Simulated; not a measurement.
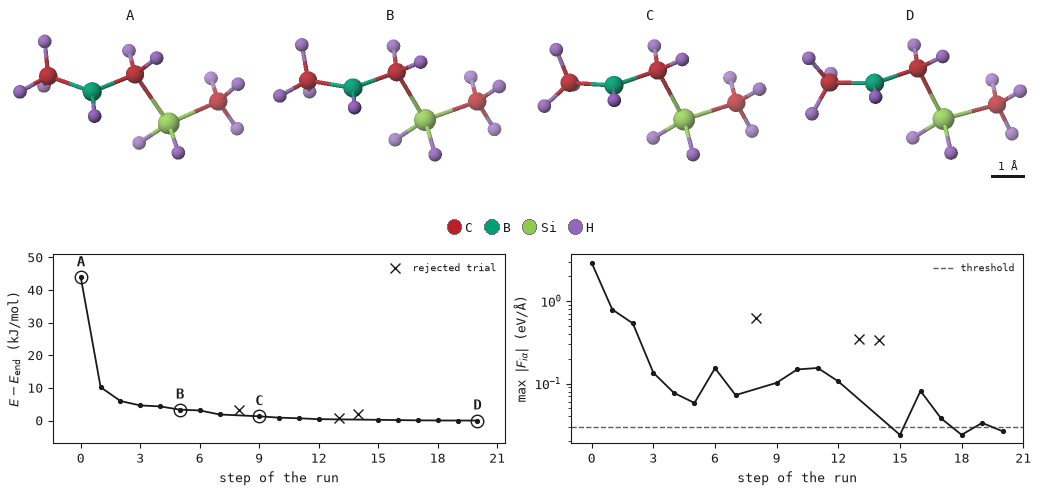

Frames of a relaxation of C3H11BSi (coarse preliminary run), marked on the history of the run. Style: ball-and-stick. Shown at a tilt.

The start comes from a force field.

Theory: RKS PBE-D4/def2-SVP. Set-up: force threshold 0.03 eV/Å; at most 200 steps.

Q: Describe the path.

A: Over 17 accepted moves (20 points after the start) the energy falls by 43.9 kJ/mol. The largest force component goes from 2.9 to 0.026 eV/Å. The line search rejected the trial steps at points 8, 13, 14 of the run, counted from 0. The forces were under the threshold at step 15 (counted from 0), but the run went on from there. An H atom moves most after the best rigid fit: 0.95 Å. Largest moves by element: H 0.95 Å, B 0.29 Å, C 0.25 Å, Si 0.21 Å. Near-neighbour distances that change, for instance: H–Si 1.418 → 1.507 Å, B–H 1.151 → 1.226 Å, C–Si 1.832 → 1.892 Å, C–H 1.155 → 1.109 Å. Among the angles between lasting bonds that change: B–C–H 109.7° → 115.7°, C–Si–H 103.7° → 109.5°, B–C–H 112.8° → 107.1°. Among other motions, groups turn about B–C by about 50°, B–C by about 30°. Cost: 23 s on 4 threads of AMD EPYC 7R13, on a shared host. From step 0 to 5: an H atom moves most (0.40 Å), energy −40.6 kJ/mol. From step 5 to 9: an H atom moves most (0.40 Å), energy −2.04 kJ/mol. From step 9 to 20: an H atom moves most (0.47 Å), energy −1.30 kJ/mol.

| step | E − E(0), kJ/mol | largest force component, eV/Å | note |
| --- | --- | --- | --- |
| 0 | 0.00 | 2.8899 |  |
| 1 | -33.69 | 0.7891 |  |
| 2 | -37.92 | 0.5365 |  |
| 3 | -39.28 | 0.1352 |  |
| 4 | -39.58 | 0.0772 |  |
| 5 | -40.57 | 0.0583 |  |
| 6 | -40.82 | 0.1538 |  |
| 7 | -42.05 | 0.0725 |  |
| 8 | -40.77 | 0.6167 | rejected |
| 9 | -42.61 | 0.1023 |  |
| 10 | -43.03 | 0.1484 |  |
| 11 | -43.22 | 0.1547 |  |
| 12 | -43.48 | 0.1063 |  |
| 13 | -42.98 | 0.3447 | rejected |
| 14 | -41.88 | 0.3400 | rejected |
| 15 | -43.69 | 0.0239 |  |
| 16 | -43.77 | 0.0815 |  |
| 17 | -43.85 | 0.0379 |  |
| 18 | -43.89 | 0.0240 |  |
| 19 | -43.91 | 0.0334 |  |
| 20 | -43.91 | 0.0264 |  |
